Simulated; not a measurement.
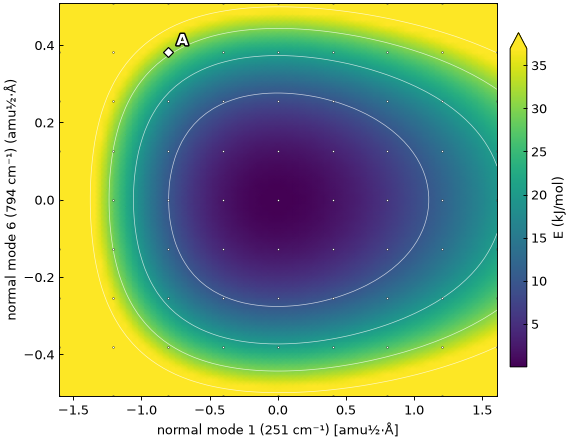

CH2OS2, SMILES OSC=S. The first coordinate is: normal mode 1 (251 cm⁻¹); the second: normal mode 6 (794 cm⁻¹). Nothing is relaxed (straight displacements along the two mass-weighted modes). Grid: 9 × 9 points; 45 points were computed and 36 follow by symmetry. All energies are given in kJ/mol relative to the relaxed molecule at the same level. These are results of RKS r2SCAN-D4/def2-SVP, not measurements.

The picture shows a smooth colour map with a few white contour lines, dots at the grid points, one colour for all values above the top of the scale, the point A. Between grid points the surface is interpolated.

Q: Is A at rest? If not, where is it pushed?

A: A, at normal mode 1 (251 cm⁻¹) = −0.80 amu½·Å, normal mode 6 (794 cm⁻¹) = 0.382 amu½·Å, is not a stationary point. The computed force is 30 kJ/mol for each amu½·Å towards larger values of normal mode 1 (251 cm⁻¹) and 131 kJ/mol for each amu½·Å towards smaller values of normal mode 6 (794 cm⁻¹).

Time and hardware: the run behind this (6 atoms in its input) took 8.5 min (wall time) on one thread of Arm Neoverse V2. Command: `dft run input.yaml --threads 1 --pin off --max-ram 2560MiB --backend cpu --events-out ev --progress --plain --runs-dir out`. The host was shared, and the program was a development build.
